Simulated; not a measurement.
## Si2H5ClO: molecular dynamics (part 2 of 2)

Continued. System: Si2H5ClO. Method: RKS r2SCAN-D4/def2-SVP. It belongs to a series of runs on one base structure; here: dynamics from the highest image of the converged band.

Geometry of the input (Å):
```
Si 0.3626  1.3760  0.2476
O  0.0682  -0.2486  0.6770
Si -0.7162  -1.6920  -0.2696
Cl 0.8365  -3.0740  -0.4755
H  1.0755  1.3528  -1.0592
H  1.1841  2.0119  1.3110
H  -0.9403  2.0874  0.1172
H  -0.9742  -0.7691  1.0859
H  -0.8078  -1.0906  -1.6514
```

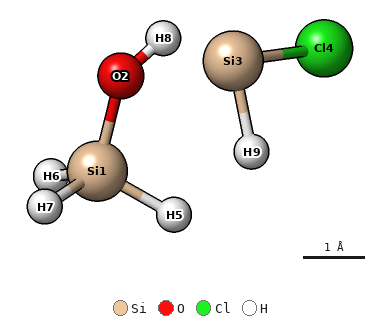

*The geometry at step 140 of the log (ball-and-stick view, seen at an oblique angle; atoms are numbered from 1 in the order of the input).*

**What the program printed, continued**
```
md step   114: t =    57.00 fs  T =   387.8 K  F+E_penalty+E_count = -30392.83730502 eV  E_kin = 0.350856 eV  conserved = -30392.48644910 eV  (30 SCF iters, 3 dispersion substeps)
md step   115: t =    57.50 fs  T =   412.4 K  F+E_penalty+E_count = -30392.85991872 eV  E_kin = 0.373185 eV  conserved = -30392.48673404 eV  (31 SCF iters, 3 dispersion substeps)
md step   116: t =    58.00 fs  T =   434.1 K  F+E_penalty+E_count = -30392.87968834 eV  E_kin = 0.392753 eV  conserved = -30392.48693577 eV  (30 SCF iters, 3 dispersion substeps)
md step   117: t =    58.50 fs  T =   449.4 K  F+E_penalty+E_count = -30392.89358891 eV  E_kin = 0.406604 eV  conserved = -30392.48698475 eV  (30 SCF iters, 3 dispersion substeps)
md step   118: t =    59.00 fs  T =   457.6 K  F+E_penalty+E_count = -30392.90095272 eV  E_kin = 0.414062 eV  conserved = -30392.48689112 eV  (30 SCF iters, 3 dispersion substeps)
md step   119: t =    59.50 fs  T =   460.5 K  F+E_penalty+E_count = -30392.90334159 eV  E_kin = 0.416625 eV  conserved = -30392.48671688 eV  (31 SCF iters, 3 dispersion substeps)
md step   120: t =    60.00 fs  T =   460.9 K  F+E_penalty+E_count = -30392.90359301 eV  E_kin = 0.417056 eV  conserved = -30392.48653745 eV  (30 SCF iters, 3 dispersion substeps)
md step   121: t =    60.50 fs  T =   462.2 K  F+E_penalty+E_count = -30392.90462901 eV  E_kin = 0.418216 eV  conserved = -30392.48641318 eV  (31 SCF iters, 3 dispersion substeps)
md step   122: t =    61.00 fs  T =   466.5 K  F+E_penalty+E_count = -30392.90846083 eV  E_kin = 0.422079 eV  conserved = -30392.48638146 eV  (30 SCF iters, 3 dispersion substeps)
md step   123: t =    61.50 fs  T =   474.3 K  F+E_penalty+E_count = -30392.91557963 eV  E_kin = 0.429128 eV  conserved = -30392.48645121 eV  (31 SCF iters, 3 dispersion substeps)
md step   124: t =    62.00 fs  T =   484.3 K  F+E_penalty+E_count = -30392.92481187 eV  E_kin = 0.438210 eV  conserved = -30392.48660196 eV  (31 SCF iters, 3 dispersion substeps)
md step   125: t =    62.50 fs  T =   493.9 K  F+E_penalty+E_count = -30392.93366314 eV  E_kin = 0.446881 eV  conserved = -30392.48678261 eV  (30 SCF iters, 3 dispersion substeps)
md step   126: t =    63.00 fs  T =   499.8 K  F+E_penalty+E_count = -30392.93915108 eV  E_kin = 0.452233 eV  conserved = -30392.48691855 eV  (30 SCF iters, 3 dispersion substeps)
md step   127: t =    63.50 fs  T =   499.6 K  F+E_penalty+E_count = -30392.93899383 eV  E_kin = 0.452058 eV  conserved = -30392.48693551 eV  (30 SCF iters, 3 dispersion substeps)
md step   128: t =    64.00 fs  T =   492.9 K  F+E_penalty+E_count = -30392.93275123 eV  E_kin = 0.445947 eV  conserved = -30392.48680469 eV  (30 SCF iters, 3 dispersion substeps)
md step   129: t =    64.50 fs  T =   481.5 K  F+E_penalty+E_count = -30392.92224221 eV  E_kin = 0.435660 eV  conserved = -30392.48658212 eV  (31 SCF iters, 3 dispersion substeps)
md step   130: t =    65.00 fs  T =   468.9 K  F+E_penalty+E_count = -30392.91068170 eV  E_kin = 0.424286 eV  conserved = -30392.48639611 eV  (31 SCF iters, 3 dispersion substeps)
md step   131: t =    65.50 fs  T =   458.0 K  F+E_penalty+E_count = -30392.90076878 eV  E_kin = 0.414404 eV  conserved = -30392.48636481 eV  (30 SCF iters, 3 dispersion substeps)
md step   132: t =    66.00 fs  T =   449.2 K  F+E_penalty+E_count = -30392.89296389 eV  E_kin = 0.406466 eV  conserved = -30392.48649826 eV  (29 SCF iters, 3 dispersion substeps)
md step   133: t =    66.50 fs  T =   440.6 K  F+E_penalty+E_count = -30392.88532322 eV  E_kin = 0.398632 eV  conserved = -30392.48669090 eV  (31 SCF iters, 3 dispersion substeps)
md step   134: t =    67.00 fs  T =   429.1 K  F+E_penalty+E_count = -30392.87502732 eV  E_kin = 0.388220 eV  conserved = -30392.48680734 eV  (31 SCF iters, 3 dispersion substeps)
md step   135: t =    67.50 fs  T =   412.9 K  F+E_penalty+E_count = -30392.86038207 eV  E_kin = 0.373606 eV  conserved = -30392.48677627 eV  (31 SCF iters, 3 dispersion substeps)
md step   136: t =    68.00 fs  T =   392.7 K  F+E_penalty+E_count = -30392.84191290 eV  E_kin = 0.355295 eV  conserved = -30392.48661795 eV  (31 SCF iters, 3 dispersion substeps)
md step   137: t =    68.50 fs  T =   371.0 K  F+E_penalty+E_count = -30392.82210375 eV  E_kin = 0.335696 eV  conserved = -30392.48640821 eV  (31 SCF iters, 3 dispersion substeps)
md step   138: t =    69.00 fs  T =   351.5 K  F+E_penalty+E_count = -30392.80425062 eV  E_kin = 0.318018 eV  conserved = -30392.48623239 eV  (31 SCF iters, 3 dispersion substeps)
md step   139: t =    69.50 fs  T =   337.1 K  F+E_penalty+E_count = -30392.79113863 eV  E_kin = 0.304988 eV  conserved = -30392.48615046 eV  (31 SCF iters, 3 dispersion substeps)
md step   140: t =    70.00 fs  T =   329.2 K  F+E_penalty+E_count = -30392.78406226 eV  E_kin = 0.297873 eV  conserved = -30392.48618968 eV  (31 SCF iters, 3 dispersion substeps)
md step   141: t =    70.50 fs  T =   327.2 K  F+E_penalty+E_count = -30392.78240111 eV  E_kin = 0.296064 eV  conserved = -30392.48633735 eV  (31 SCF iters, 3 dispersion substeps)
md step   142: t =    71.00 fs  T =   328.6 K  F+E_penalty+E_count = -30392.78383979 eV  E_kin = 0.297298 eV  conserved = -30392.48654157 eV  (31 SCF iters, 3 dispersion substeps)
md step   143: t =    71.50 fs  T =   329.9 K  F+E_penalty+E_count = -30392.78522132 eV  E_kin = 0.298505 eV  conserved = -30392.48671648 eV  (31 SCF iters, 3 dispersion substeps)
md step   144: t =    72.00 fs  T =   328.4 K  F+E_penalty+E_count = -30392.78390133 eV  E_kin = 0.297131 eV  conserved = -30392.48677066 eV  (31 SCF iters, 3 dispersion substeps)
md step   145: t =    72.50 fs  T =   323.3 K  F+E_penalty+E_count = -30392.77915750 eV  E_kin = 0.292504 eV  conserved = -30392.48665393 eV  (31 SCF iters, 3 dispersion substeps)
md step   146: t =    73.00 fs  T =   316.6 K  F+E_penalty+E_count = -30392.77288556 eV  E_kin = 0.286473 eV  conserved = -30392.48641258 eV  (31 SCF iters, 3 dispersion substeps)
md step   147: t =    73.50 fs  T =   312.4 K  F+E_penalty+E_count = -30392.76882012 eV  E_kin = 0.282631 eV  conserved = -30392.48618926 eV  (31 SCF iters, 3 dispersion substeps)
md step   148: t =    74.00 fs  T =   314.1 K  F+E_penalty+E_count = -30392.77036046 eV  E_kin = 0.284227 eV  conserved = -30392.48613326 eV  (31 SCF iters, 3 dispersion substeps)
md step   149: t =    74.50 fs  T =   322.8 K  F+E_penalty+E_count = -30392.77835648 eV  E_kin = 0.292075 eV  conserved = -30392.48628105 eV  (31 SCF iters, 3 dispersion substeps)
md step   150: t =    75.00 fs  T =   336.0 K  F+E_penalty+E_count = -30392.79058309 eV  E_kin = 0.304059 eV  conserved = -30392.48652459 eV  (31 SCF iters, 3 dispersion substeps)
md step   151: t =    75.50 fs  T =   349.9 K  F+E_penalty+E_count = -30392.80333205 eV  E_kin = 0.316625 eV  conserved = -30392.48670701 eV  (29 SCF iters, 3 dispersion substeps)
md step   152: t =    76.00 fs  T =   361.4 K  F+E_penalty+E_count = -30392.81377846 eV  E_kin = 0.327042 eV  conserved = -30392.48673647 eV  (30 SCF iters, 3 dispersion substeps)
md step   153: t =    76.50 fs  T =   370.0 K  F+E_penalty+E_count = -30392.82142540 eV  E_kin = 0.334801 eV  conserved = -30392.48662440 eV  (30 SCF iters, 3 dispersion substeps)
these checks for a lower state are left out or cut short: starts, cluster_reference, orbital_swaps, neighbouring_geometries, increment
1020 factors; their error is unknown
mean field -30392.77433340 eV, -1116.9138557901 hartree, gradient 1.4e-5 eV, S^2 0.000000; 0 other end points of the search recorded, 0 dependent functions left out
the calculation of the forces begins
reference -30392.77434358 eV, -1116.9138561641 hartree; 29, 29 occupied and 64, 64 virtual orbitals, 1020 factors
1020 factors; their error is unknown
mean field evaluation 1248: about -30392.7646 eV, gradient 4.9e0 eV
mean field -30392.77433340 eV, -1116.9138557901 hartree, gradient 1.4e-5 eV, S^2 0.000000; 1 other end points of the search recorded, 0 dependent functions left out
the calculation of the forces begins
reference -30392.77434358 eV, -1116.9138561641 hartree; 29, 29 occupied and 64, 64 virtual orbitals, 1020 factors
md step   154: t =    77.00 fs  T =   377.5 K  F+E_penalty+E_count = -30392.82799135 eV  E_kin = 0.341542 eV  conserved = -30392.48644898 eV  (29 SCF iters, 3 dispersion substeps)
```

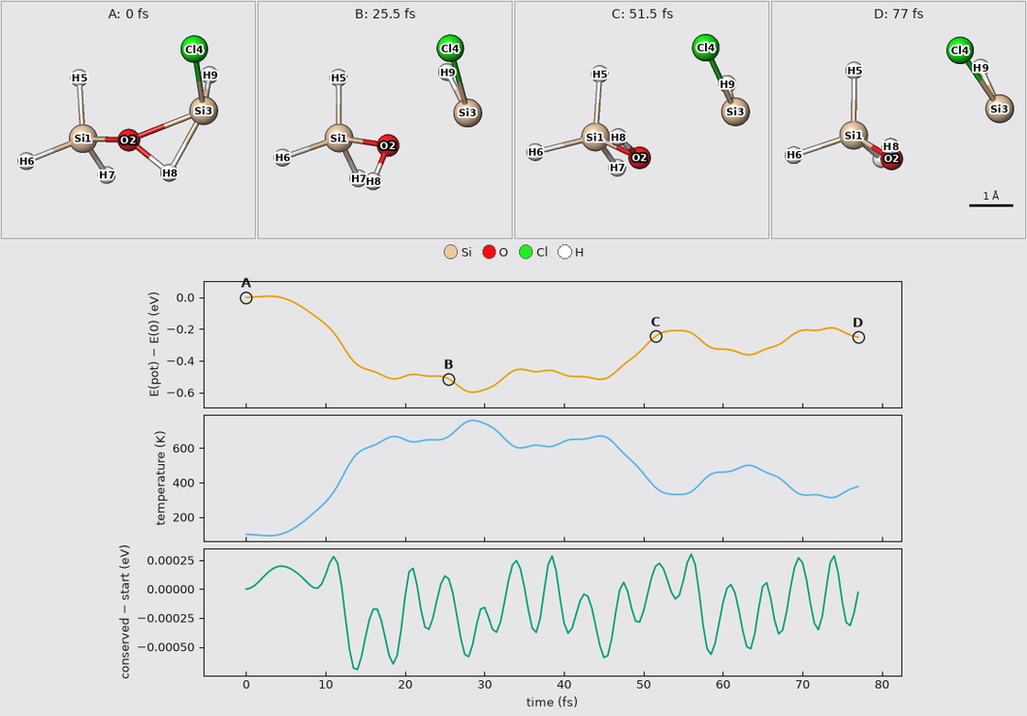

*Frames of the molecular dynamics (ball-and-stick, seen at a tilt) above the curves, on which the letters mark them.*

The trajectory kept here has 155 frames over 77 fs. The temperature starts at 100 K, ranges from 92 to 761 K and averages 459 K over the second half. The potential energy ends 0.251 eV below its first value. The conserved quantity stays within 0.001 eV. After an unweighted best fit of the last frame on the first, the root-mean-square displacement is 0.56 Å, and H8 has moved furthest (1.17 Å).

```
Total energy: -30392.82800152 eV, -1116.9158280573 hartree
Atom 0 at     0.522876     1.355274     0.203130 Å, force     0.358108    -0.523499    -0.591819 eV/Å
Atom 1 at     0.028474    -0.000035     1.090829 Å, force     0.003038    -0.895625    -0.163920 eV/Å
Atom 2 at    -1.032197    -2.055513    -0.474909 Å, force     0.170624     0.404642    -0.127591 eV/Å
Atom 3 at     0.910253    -2.874955    -0.454424 Å, force     0.427605    -0.423072     0.457244 eV/Å
Atom 4 at     1.336991     1.027257    -1.043910 Å, force    -0.184959    -0.074121     0.565025 eV/Å
Atom 5 at     1.272824     2.327627     1.020822 Å, force     0.206599     0.040355     0.303336 eV/Å
Atom 6 at    -0.704367     2.018068    -0.268008 Å, force    -0.349526    -0.010921     0.051250 eV/Å
Atom 7 at     0.549066    -0.767212     1.427393 Å, force    -0.070924     1.093977    -0.427318 eV/Å
Atom 8 at    -0.541534    -1.254386    -1.682798 Å, force    -0.560564     0.388264    -0.066207 eV/Å
Dipole moment:     0.075298     0.230375     0.106799 e Å
```

**Trajectory as extended XYZ (Å, eV, eV/Å), 11 of the 155 frames kept, from step=0 to step=154**
```
9
Properties=species:S:1:pos:R:3:forces:R:3 step=0 time_fs=0.0 energy=-30392.57690 temperature=100.0
Si    0.3626    1.3760    0.2476   -0.0006  -0.0016   0.0005
O     0.0682   -0.2486    0.6770    0.0040   0.0010  -0.0056
Si   -0.7162   -1.6920   -0.2696   -0.0001   0.0010   0.0020
Cl    0.8365   -3.0740   -0.4755   -0.0016   0.0006  -0.0006
H     1.0755    1.3528   -1.0592    0.0015   0.0006   0.0010
H     1.1841    2.0119    1.3110   -0.0017   0.0003   0.0012
H    -0.9403    2.0874    0.1172   -0.0003  -0.0002  -0.0017
H    -0.9742   -0.7691    1.0859   -0.0009  -0.0015   0.0033
H    -0.8078   -1.0906   -1.6514   -0.0003  -0.0003  -0.0003
9
Properties=species:S:1:pos:R:3:forces:R:3 step=15 time_fs=7.5 energy=-30392.65362 temperature=184.9
Si    0.3721    1.3704    0.2492    0.1103   0.7814  -0.0677
O     0.0338   -0.2353    0.6621   -0.0204  -0.4507   0.4904
Si   -0.7214   -1.7027   -0.2666   -1.0639  -0.9489  -0.5122
Cl    0.8443   -3.0700   -0.4762    0.3186   0.0452  -0.1905
H     1.0591    1.3149   -1.0674    0.0649  -0.0329   0.0740
H     1.2052    1.9195    1.3537    0.0148   0.0769  -0.1195
H    -0.9010    2.1348    0.1256    0.0046  -0.0538   0.0410
H    -0.8294   -0.6500    1.1451    0.2497   0.6245   0.3477
H    -0.8433   -1.0230   -1.6209    0.3214  -0.0417  -0.0632
9
Properties=species:S:1:pos:R:3:forces:R:3 step=31 time_fs=15.5 energy=-30393.03523 temperature=606.2
Si    0.3848    1.3793    0.2493    0.5753   0.5201  -0.6686
O     0.0017   -0.2328    0.6593   -1.0697   0.1098   2.1811
Si   -0.7492   -1.7322   -0.2730   -1.6032  -0.6995  -0.4953
Cl    0.8581   -3.0652   -0.4798    0.6056   0.0098  -0.1366
H     1.0852    1.2569   -1.0570   -0.0283   0.0793   0.1460
H     1.2421    1.8728    1.3481    0.0807   0.1715   0.0699
H    -0.8674    2.1606    0.1541   -0.1295   0.0470   0.0050
H    -0.6294   -0.2604    1.4560    1.2233  -0.1810  -1.2244
H    -0.6991   -0.9706   -1.6169    0.3459  -0.0570   0.1228
9
Properties=species:S:1:pos:R:3:forces:R:3 step=46 time_fs=23.0 energy=-30393.07362 temperature=648.6
Si    0.4057    1.3986    0.2394    0.0919  -0.0699  -0.3655
O    -0.0357   -0.2211    0.6984    0.4737   1.4138   1.1348
Si   -0.8045   -1.7745   -0.2899   -0.4421  -0.0906  -0.5978
Cl    0.8799   -3.0604   -0.4851    0.2983  -0.0544   0.2057
H     1.1244    1.2421   -1.0280    0.0787   0.1633  -0.2692
H     1.2908    1.8976    1.3425   -0.1630  -0.0345  -0.1079
H    -0.8638    2.1876    0.1854    0.2076  -0.0145  -0.0859
H    -0.2296   -0.0312    1.6427   -0.2757  -1.2993  -0.1829
H    -0.4007   -0.9464   -1.5495   -0.2694  -0.0139   0.2686
9
Properties=species:S:1:pos:R:3:forces:R:3 step=62 time_fs=31.0 energy=-30393.13754 temperature=719.2
Si    0.4311    1.4164    0.2211   -0.0021  -0.8508   0.1234
O    -0.0602   -0.1676    0.7792    0.2126   0.0449  -0.1330
Si   -0.8722   -1.8217   -0.3194    0.8645   0.3251  -0.2734
Cl    0.9077   -3.0562   -0.4874   -0.2135   0.0008   0.3741
H     1.1750    1.3072   -1.0783   -0.2660  -0.0521   0.3330
H     1.2921    1.9289    1.3083    0.1774   0.0959   0.1095
H    -0.7944    2.2329    0.1603   -0.1538   0.1444  -0.2200
H     0.0676   -0.3819    1.7133    0.0385   0.1677   0.1290
H    -0.2331   -0.9171   -1.3765   -0.6577   0.1241  -0.4427
9
Properties=species:S:1:pos:R:3:forces:R:3 step=77 time_fs=38.5 energy=-30393.03798 temperature=609.9
Si    0.4527    1.4196    0.2101   -0.3639  -0.4255   1.2665
O    -0.0731   -0.1149    0.8698   -0.6735   0.5010  -1.6077
Si   -0.9207   -1.8601   -0.3532    0.9378   0.3662  -0.1680
Cl    0.9307   -3.0517   -0.4841   -0.5900   0.4862   0.2349
H     1.1551    1.3341   -1.0696    0.2322  -0.3220  -0.3069
H     1.3382    1.9866    1.2838   -0.0855  -0.0456  -0.2167
H    -0.7482    2.3025    0.0390    0.0991  -0.3534   0.0730
H     0.3179   -0.6228    1.5675    0.8242  -0.0127   0.9551
H    -0.4105   -0.8459   -1.4028   -0.3803  -0.1941  -0.2302
9
Properties=species:S:1:pos:R:3:forces:R:3 step=92 time_fs=46.0 energy=-30393.06729 temperature=641.5
Si    0.4703    1.4127    0.2160    0.0318  -0.6012  -0.4305
O    -0.0862   -0.0702    0.9437    0.2211   0.2520  -0.9252
Si   -0.9522   -1.8920   -0.3894    0.3251  -0.0349   0.2864
Cl    0.9452   -3.0399   -0.4773   -0.6792   0.8719  -0.0524
H     1.1886    1.2129   -1.1030   -0.1341  -0.1516   0.4875
H     1.3786    2.0438    1.1978    0.1004   0.0797   0.1554
H    -0.7079    2.2469   -0.0591   -0.3095   0.0517   0.1181
H     0.6517   -0.5290    1.3666    0.1137  -0.2295   0.2499
H    -0.7708   -0.8655   -1.5498    0.3306  -0.2382   0.1108
9
Properties=species:S:1:pos:R:3:forces:R:3 step=108 time_fs=54.0 energy=-30392.78631 temperature=331.3
Si    0.4855    1.3973    0.2195   -0.8174   0.6018   0.0941
O    -0.0750   -0.0264    0.9998    1.0784  -0.1189  -0.6331
Si   -0.9785   -1.9268   -0.4216   -0.0091  -0.4420   0.7003
Cl    0.9493   -3.0131   -0.4709   -0.6606   0.9050  -0.2228
H     1.2107    0.9894   -0.9901    0.2197  -0.0223  -0.3671
H     1.4310    2.1241    1.1408   -0.2611  -0.1039  -0.1213
H    -0.7570    2.1740   -0.0942    0.3200  -0.0029   0.0395
H     0.8173   -0.4043    1.1492   -0.5263  -0.8201   0.5114
H    -0.9740   -1.0099   -1.6695    0.6564   0.0033  -0.0011
9
Properties=species:S:1:pos:R:3:forces:R:3 step=123 time_fs=61.5 energy=-30392.91558 temperature=474.3
Si    0.4898    1.3879    0.2196    0.6920  -0.5735  -0.6458
O    -0.0324    0.0085    1.0321    0.7826  -1.7898   0.1645
Si   -1.0024   -1.9669   -0.4397    0.2306  -0.1612   0.1522
Cl    0.9428   -2.9740   -0.4679   -0.5489   0.6077   0.0052
H     1.2729    0.8086   -0.9487   -0.2539   0.5772   0.1442
H     1.3967    2.1841    1.0720    0.0997   0.2076   0.1532
H    -0.7238    2.1378   -0.1198   -0.2139   0.1782  -0.1860
H     0.7136   -0.6474    1.1747   -1.0321   0.9526  -0.0252
H    -0.8335   -1.1612   -1.7587    0.2441   0.0011   0.2377
9
Properties=species:S:1:pos:R:3:forces:R:3 step=139 time_fs=69.5 energy=-30392.79114 temperature=337.1
Si    0.5032    1.3720    0.2112    0.2137   0.1902   0.2735
O     0.0140    0.0128    1.0639   -0.3580  -1.4853   0.2877
Si   -1.0225   -2.0135   -0.4558    0.5177   0.0950  -0.2502
Cl    0.9270   -2.9228   -0.4642   -0.1107  -0.0528   0.4411
H     1.2740    0.8748   -0.9300    0.2903   0.0717  -0.5191
H     1.3557    2.3036    1.0393   -0.1823  -0.2728  -0.0715
H    -0.7183    2.1366   -0.2144    0.1514  -0.3169   0.1208
H     0.4888   -0.8241    1.3077   -0.0410   1.4313  -0.3331
H    -0.5647   -1.2989   -1.7366   -0.4811   0.3394   0.0508
9
Properties=species:S:1:pos:R:3:forces:R:3 step=154 time_fs=77.0 energy=-30392.82799 temperature=377.5
Si    0.5229    1.3553    0.2031    0.3581  -0.5235  -0.5918
O     0.0285    0.0000    1.0908    0.0030  -0.8956  -0.1639
Si   -1.0322   -2.0555   -0.4749    0.1706   0.4046  -0.1276
Cl    0.9103   -2.8750   -0.4544    0.4276  -0.4231   0.4572
H     1.3370    1.0273   -1.0439   -0.1850  -0.0741   0.5650
H     1.2728    2.3276    1.0208    0.2066   0.0404   0.3033
H    -0.7044    2.0181   -0.2680   -0.3495  -0.0109   0.0512
H     0.5491   -0.7672    1.4274   -0.0709   1.0940  -0.4273
H    -0.5415   -1.2544   -1.6828   -0.5606   0.3883  -0.0662
```

**Summary**

- outcome: finished
- mean temperature over the second half: 459 K
- trajectory: 154 steps, 77 fs
- ensemble: nve
- temperature in the input: 100.0 K
- time step: 0.5 fs
- potential energy (last step): −30392.8280 eV
- mean-field energy (last step): −30392.7743 eV
- largest force (length of the vector) (last step): 1.177 eV/Å
- wall time: 7.1 min (CPU time 14 min)
- peak memory: 0.16 GiB

**Remarks**

So short a trajectory is not equilibrated.

Hardware: 2 threads of AMD EPYC 7R43 (Zen 3). The host was shared with other jobs. The program was a development build.
